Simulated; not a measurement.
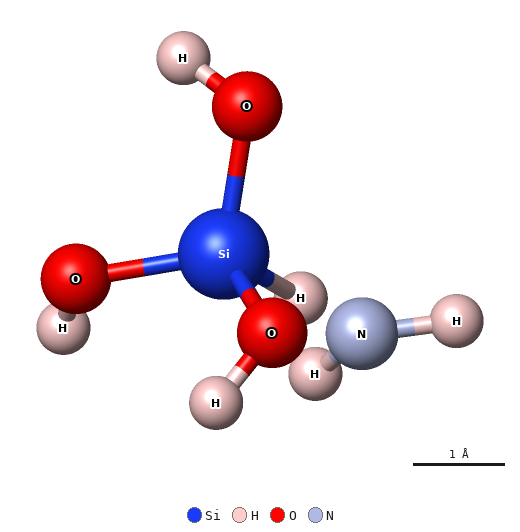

*The starting structure (ball-and-stick view, seen at a tilt).*

Bond lengths as drawn: H–N 1.06 Å, H–O 1.01 Å, H–Si 1.71 Å and O–Si 1.68 Å.

## SiNH₆O₃: geometry relaxation (part 1 of 2)

The run: geometry relaxation of SiNH₆O₃, multiplicity 2. Method and program: UKS PBE-D4/def2-SVP.

The input holds or restrains some coordinates. It belongs to a series of runs on one base structure; here: pulled along the bonds that form and break, towards end A.

**Input**
```yaml
crystal:
  periodic: [false, false, false]
  atoms:
    - { symbol: Si, position_ang: [0.0, 0.0, 0.0] }
    - { symbol: H, position_ang: [0.0, 0.0, 1.71] }
    - { symbol: O, position_ang: [1.5842, 0.0, -0.5594] }
    - { symbol: H, position_ang: [1.9006, -0.9521, -0.6761] }
    - { symbol: O, position_ang: [-0.7913, 1.3709, -0.5594] }
    - { symbol: H, position_ang: [-1.7491, 1.1401, -0.7818] }
    - { symbol: O, position_ang: [-0.7913, -1.3709, -0.5594] }
    - { symbol: H, position_ang: [-1.2459, -1.8365, 0.2129] }
    - { symbol: "N", position_ang: [0.0, 0.0, 3.07] }
    - { symbol: H, position_ang: [-0.496, -0.7725, 3.6] }
    - { symbol: H, position_ang: [0.496, 0.7725, 3.6] }
magnetization:
  spin_polarized: true
  initial_magnetization: 1
basis:
  gaussian: { orbitals: def2-SVP }
hamiltonian:
  xc: pbe
  dispersion: d4
relax:
  f_tol: 0.15
  max_steps: 25
  restrain:
    - { distance: [1, 8], at: 2.26, k: 30.0 }
    - { distance: [0, 1], at: 1.46, k: 30.0 }
output:
  orbitals: {}
```

Launch command:
```bash
dft run input.yaml --threads 4 --pin off --max-ram 5120MiB --backend cpu --events-out ev --progress --plain --runs-dir out
```

**Output**
```
The last accepted step is kept in [file] (removed where the run ends without a failure and the disk answers)
Engine: dft, aarch64-unknown-linux-gnu
Functional definition: PBE
  parameter kappa = 0.804
  parameter beta = 0.06672455060314922
  exchange = pbe_x(kappa = kappa, mu = beta*pi^2/3)
  correlation = pbe_c(beta = beta)
1145 factors; their error is unknown
mean field evaluation 1: about -15566.8610 eV, gradient 7.2e1 eV
mean field evaluation 2: about -15480.2433 eV, gradient 1.4e2 eV
mean field evaluation 4: about -15585.2232 eV, gradient 1.4e1 eV
mean field evaluation 8: about -15585.9346 eV, gradient 2.4e-1 eV
mean field evaluation 16: about -15585.8733 eV, gradient 1.2e-2 eV
mean field evaluation 32: about -15585.8458 eV, gradient 7.6e-1 eV
mean field -15585.87330407 eV, -572.7702794401 hartree, gradient 5.7e-6 eV, S^2 0.752328; 3 other end points of the search recorded, 0 dependent functions left out
the calculation of the forces begins
reference -15585.87334213 eV, -572.7702808390 hartree; 26, 25 occupied and 78, 79 virtual orbitals, 1145 factors
relax step   1: F+E_penalty+E_count = -15586.05858940 eV  Δ(F+E_penalty+E_count) = +0.000e0 eV  max|allowed force component| = 2.714e0 eV/Å  E_restraint = 13.08750000 eV  max|allowed force component, restraints' pulls added| = 3.179e1 eV/Å  Δτ_max = 0.0000 Å  (74 SCF iters, accepted)
  distance H 1 - N 8 = 1.3600 Å
  distance Si 0 - H 1 = 1.7100 Å
these checks for a lower state are left out or cut short: starts, cluster_reference, orbital_swaps, neighbouring_geometries, increment
1145 factors; their error is unknown
mean field -15585.52147990 eV, -572.7573501406 hartree, gradient 2.1e-5 eV, S^2 0.752178; 0 other end points of the search recorded, 0 dependent functions left out
[... from here on the field's lines of each further geometry are left out, up to the last ...]
relax step   2: F+E_penalty+E_count = -15585.70000502 eV  Δ(F+E_penalty+E_count) = +3.586e-1 eV  max|allowed force component| = 1.657e0 eV/Å  E_restraint = 4.99215341 eV  max|allowed force component, restraints' pulls added| = 1.849e1 eV/Å  Δτ_max = 0.1904 Å  (61 SCF iters, accepted)
relax step   3: F+E_penalty+E_count = -15585.67476285 eV  Δ(F+E_penalty+E_count) = +2.524e-2 eV  max|allowed force component| = 2.719e0 eV/Å  E_restraint = 0.84688918 eV  max|allowed force component, restraints' pulls added| = 4.628e0 eV/Å  Δτ_max = 0.1903 Å  (40 SCF iters, accepted)
relax step   4: F+E_penalty+E_count = -15586.24130025 eV  Δ(F+E_penalty+E_count) = -5.665e-1 eV  max|allowed force component| = 1.823e0 eV/Å  E_restraint = 0.09078113 eV  max|allowed force component, restraints' pulls added| = 1.696e0 eV/Å  Δτ_max = 0.1941 Å  (37 SCF iters, accepted)
relax step   5: F+E_penalty+E_count = -15586.64196756 eV  Δ(F+E_penalty+E_count) = -4.007e-1 eV  max|allowed force component| = 1.147e0 eV/Å  E_restraint = 0.00274831 eV  max|allowed force component, restraints' pulls added| = 1.444e0 eV/Å  Δτ_max = 0.2000 Å  (36 SCF iters, accepted)
relax step   6: F+E_penalty+E_count = -15586.71394000 eV  Δ(F+E_penalty+E_count) = -7.197e-2 eV  max|allowed force component| = 1.048e0 eV/Å  E_restraint = 0.00193371 eV  max|allowed force component, restraints' pulls added| = 8.533e-1 eV/Å  Δτ_max = 0.1888 Å  (36 SCF iters, accepted)
relax step   7: F+E_penalty+E_count = -15586.73421181 eV  Δ(F+E_penalty+E_count) = -2.027e-2 eV  max|allowed force component| = 1.204e0 eV/Å  E_restraint = 0.00416062 eV  max|allowed force component, restraints' pulls added| = 1.204e0 eV/Å  Δτ_max = 0.1968 Å  (33 SCF iters, accepted)
relax step   8: F+E_penalty+E_count = -15586.78781171 eV  Δ(F+E_penalty+E_count) = -5.360e-2 eV  max|allowed force component| = 5.493e-1 eV/Å  E_restraint = 0.00522551 eV  max|allowed force component, restraints' pulls added| = 1.840e-1 eV/Å  Δτ_max = 0.2000 Å  (32 SCF iters, accepted)
relax step   9: F+E_penalty+E_count = -15586.81449878 eV  Δ(F+E_penalty+E_count) = -2.669e-2 eV  max|allowed force component| = 5.618e-1 eV/Å  E_restraint = 0.00454818 eV  max|allowed force component, restraints' pulls added| = 1.392e-1 eV/Å  Δτ_max = 0.1998 Å  (37 SCF iters, accepted)
relax step  10: F+E_penalty+E_count = -15586.79825481 eV  Δ(F+E_penalty+E_count) = +1.624e-2 eV  max|allowed force component| = 1.015e0 eV/Å  E_restraint = 0.00330117 eV  max|allowed force component, restraints' pulls added| = 1.015e0 eV/Å  Δτ_max = 0.1983 Å  (32 SCF iters, rejected (line search))
relax step  11: F+E_penalty+E_count = -15586.81931480 eV  Δ(F+E_penalty+E_count) = -4.816e-3 eV  max|allowed force component| = 5.713e-1 eV/Å  E_restraint = 0.00405554 eV  max|allowed force component, restraints' pulls added| = 4.174e-1 eV/Å  Δτ_max = 0.0961 Å  (32 SCF iters, accepted)
relax step  12: F+E_penalty+E_count = -15586.83410472 eV  Δ(F+E_penalty+E_count) = -1.479e-2 eV  max|allowed force component| = 5.572e-1 eV/Å  E_restraint = 0.00407681 eV  max|allowed force component, restraints' pulls added| = 2.362e-1 eV/Å  Δτ_max = 0.0997 Å  (33 SCF iters, accepted)
relax step  13: F+E_penalty+E_count = -15586.85066795 eV  Δ(F+E_penalty+E_count) = -1.656e-2 eV  max|allowed force component| = 5.118e-1 eV/Å  E_restraint = 0.00539434 eV  max|allowed force component, restraints' pulls added| = 5.215e-1 eV/Å  Δτ_max = 0.1463 Å  (32 SCF iters, accepted)
relax step  14: F+E_penalty+E_count = -15586.87693352 eV  Δ(F+E_penalty+E_count) = -2.627e-2 eV  max|allowed force component| = 8.527e-1 eV/Å  E_restraint = 0.00799798 eV  max|allowed force component, restraints' pulls added| = 1.006e0 eV/Å  Δτ_max = 0.1952 Å  (32 SCF iters, accepted)
relax step  15: F+E_penalty+E_count = -15586.93255352 eV  Δ(F+E_penalty+E_count) = -5.562e-2 eV  max|allowed force component| = 6.213e-1 eV/Å  E_restraint = 0.00500716 eV  max|allowed force component, restraints' pulls added| = 6.071e-1 eV/Å  Δτ_max = 0.1908 Å  (33 SCF iters, accepted)
relax step  16: F+E_penalty+E_count = -15587.01112681 eV  Δ(F+E_penalty+E_count) = -7.857e-2 eV  max|allowed force component| = 4.609e-1 eV/Å  E_restraint = 0.00720072 eV  max|allowed force component, restraints' pulls added| = 5.811e-1 eV/Å  Δτ_max = 0.1974 Å  (32 SCF iters, accepted)
relax step  17: F+E_penalty+E_count = -15587.09797371 eV  Δ(F+E_penalty+E_count) = -8.685e-2 eV  max|allowed force component| = 4.895e-1 eV/Å  E_restraint = 0.00732408 eV  max|allowed force component, restraints' pulls added| = 2.479e-1 eV/Å  Δτ_max = 0.1949 Å  (32 SCF iters, accepted)
relax step  18: F+E_penalty+E_count = -15587.14874325 eV  Δ(F+E_penalty+E_count) = -5.077e-2 eV  max|allowed force component| = 6.257e-1 eV/Å  E_restraint = 0.00639193 eV  max|allowed force component, restraints' pulls added| = 2.709e-1 eV/Å  Δτ_max = 0.1758 Å  (33 SCF iters, accepted)
relax step  19: F+E_penalty+E_count = -15587.13428752 eV  Δ(F+E_penalty+E_count) = +1.446e-2 eV  max|allowed force component| = 1.230e0 eV/Å  E_restraint = 0.00611707 eV  max|allowed force component, restraints' pulls added| = 1.196e0 eV/Å  Δτ_max = 0.1905 Å  (38 SCF iters, rejected (line search))
relax step  20: F+E_penalty+E_count = -15587.17264189 eV  Δ(F+E_penalty+E_count) = -2.390e-2 eV  max|allowed force component| = 6.161e-1 eV/Å  E_restraint = 0.00681961 eV  max|allowed force component, restraints' pulls added| = 1.624e-1 eV/Å  Δτ_max = 0.0953 Å  (33 SCF iters, accepted)
relax step  21: F+E_penalty+E_count = -15587.18905944 eV  Δ(F+E_penalty+E_count) = -1.642e-2 eV  max|allowed force component| = 5.979e-1 eV/Å  E_restraint = 0.00661211 eV  max|allowed force component, restraints' pulls added| = 1.002e-1 eV/Å  Δτ_max = 0.1000 Å  (32 SCF iters, accepted)
relax step  22: F+E_penalty+E_count = -15587.20041171 eV  Δ(F+E_penalty+E_count) = -1.135e-2 eV  max|allowed force component| = 5.765e-1 eV/Å  E_restraint = 0.00672481 eV  max|allowed force component, restraints' pulls added| = 4.778e-1 eV/Å  Δτ_max = 0.1448 Å  (32 SCF iters, accepted)
relax step  23: F+E_penalty+E_count = -15587.22896444 eV  Δ(F+E_penalty+E_count) = -2.855e-2 eV  max|allowed force component| = 3.784e-1 eV/Å  E_restraint = 0.00733952 eV  max|allowed force component, restraints' pulls added| = 2.904e-1 eV/Å  Δτ_max = 0.2000 Å  (37 SCF iters, accepted)
relax step  24: F+E_penalty+E_count = -15587.21040108 eV  Δ(F+E_penalty+E_count) = +1.856e-2 eV  max|allowed force component| = 1.103e0 eV/Å  E_restraint = 0.00487124 eV  max|allowed force component, restraints' pulls added| = 6.483e-1 eV/Å  Δτ_max = 0.1995 Å  (32 SCF iters, rejected (line search))
the calculation of the forces begins
reference -15587.04185236 eV, -572.8132227979 hartree; 26, 25 occupied and 78, 79 virtual orbitals, 1145 factors
relax step  25: F+E_penalty+E_count = -15587.23628638 eV  Δ(F+E_penalty+E_count) = -7.322e-3 eV  max|allowed force component| = 5.282e-1 eV/Å  E_restraint = 0.00603601 eV  max|allowed force component, restraints' pulls added| = 1.462e-1 eV/Å  Δτ_max = 0.0969 Å  (33 SCF iters, accepted)
  distance H 1 - N 8 = 2.2659 Å
  distance Si 0 - H 1 = 1.4792 Å
1145 factors; their error is unknown
mean field evaluation 224: about -15525.5185 eV, gradient 1.2e2 eV
```

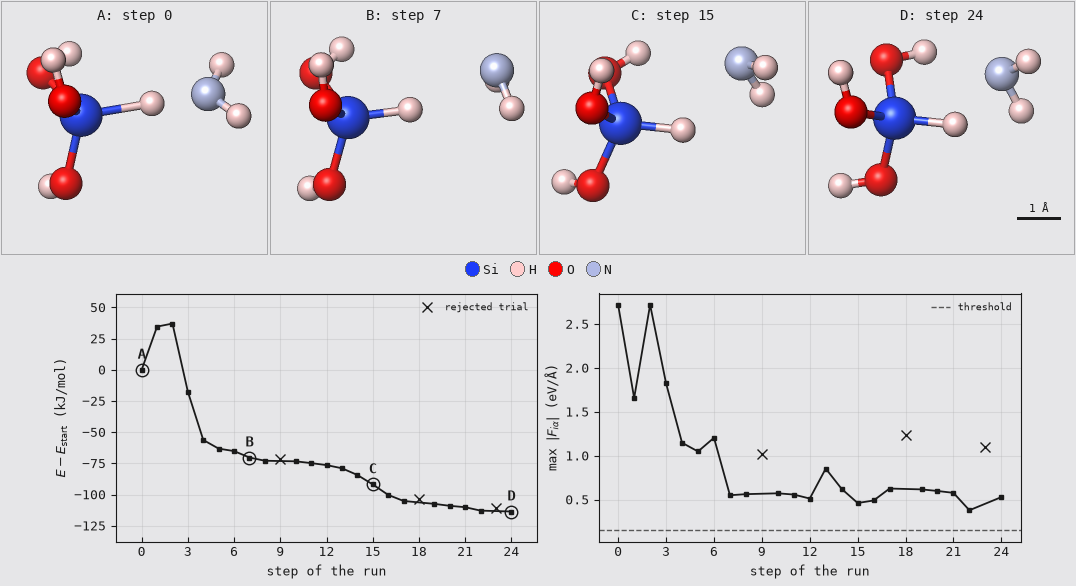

*Frames of the restrained relaxation (ball-and-stick view, seen at a tilt) above the curves, on which the letters mark them (the first geometry is step 0 here and step 1 in the log).*

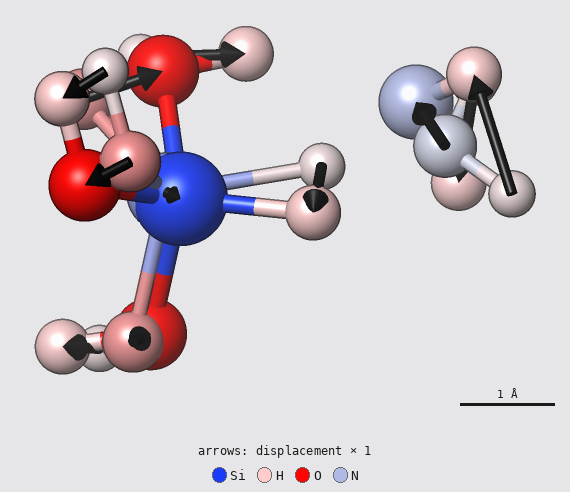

*Start (faint) and end (solid) with the displacements as black arrows, at true length (ball-and-stick view, seen at a tilt). The two geometries are laid on each other by the best rigid fit.*

H11 moves most after the best rigid fit: 1.42 Å. Largest moves by element: H 1.42 Å, O 0.93 Å, N 0.86 Å, Si 0.20 Å. Among the contacts that change: Si1–H2 1.710 → 1.479 Å, O3–H4 1.010 → 0.975 Å, O5–H6 1.010 → 0.977 Å, N9–H10 1.060 → 1.041 Å. Among the angles that change: H10–N9–H11 120.0° → 102.8°, H2–Si1–O5 109.5° → 102.4°, O5–Si1–O7 109.5° → 116.2°. Over 24 geometry steps the energy falls by 113.6 kJ/mol. Largest force component: 2.7 eV/Å at the start, 0.53 eV/Å at the end. The line search rejected the trial steps at points 9, 18, 23 (counted from 0) and went back. (Atoms are counted from 1 in the order of the input.)

```
mean field -15587.04181679 eV, -572.8132214908 hartree, gradient 8.9e-6 eV, S^2 0.752760; 1 other end points of the search recorded, 0 dependent functions left out
the calculation of the forces begins
reference -15587.04185236 eV, -572.8132227979 hartree; 26, 25 occupied and 78, 79 virtual orbitals, 1145 factors
Total energy: -15587.23632195 eV, -572.8203694233 hartree
Atom 0 at     0.087582     0.124307     0.121151 Å, force    -0.104928    -0.214284    -0.528182 eV/Å
Atom 1 at     0.480178     0.702651     1.424729 Å, force     0.215711     0.294818     0.418658 eV/Å
Atom 2 at     1.301397     0.189753    -1.032713 Å, force    -0.026029    -0.030078     0.023158 eV/Å
Atom 3 at     1.767034    -0.662597    -1.117650 Å, force    -0.027866     0.042000    -0.001750 eV/Å
Atom 4 at    -1.149354     1.135230    -0.361768 Å, force    -0.040846    -0.032965    -0.146211 eV/Å
Atom 5 at    -1.451702     0.981759    -1.278172 Å, force     0.049713     0.031858     0.139417 eV/Å
Atom 6 at    -0.308588    -1.478111     0.320190 Å, force    -0.003413    -0.036704     0.014578 eV/Å
Atom 7 at    -0.556386    -1.579502     1.276855 Å, force     0.006319     0.041458    -0.005965 eV/Å
Atom 8 at    -0.513902    -0.657630     2.939938 Å, force    -0.031458    -0.100212     0.148010 eV/Å
Atom 9 at    -1.108708     0.130710     3.269380 Å, force    -0.008871     0.004431    -0.028816 eV/Å
Atom 10 at     0.359649    -0.535070     3.494861 Å, force    -0.028333    -0.000321    -0.032896 eV/Å
Dipole moment:     0.070101    -0.051560     0.386813 e Å
```

The PBE-D4/def2-SVP relaxation behind this (11 atoms in its input) took 68 s of wall time on 4 threads of Arm Neoverse N1, with a peak memory of 0.24 GiB. The host was shared, so the time is rough. The program was a development build.
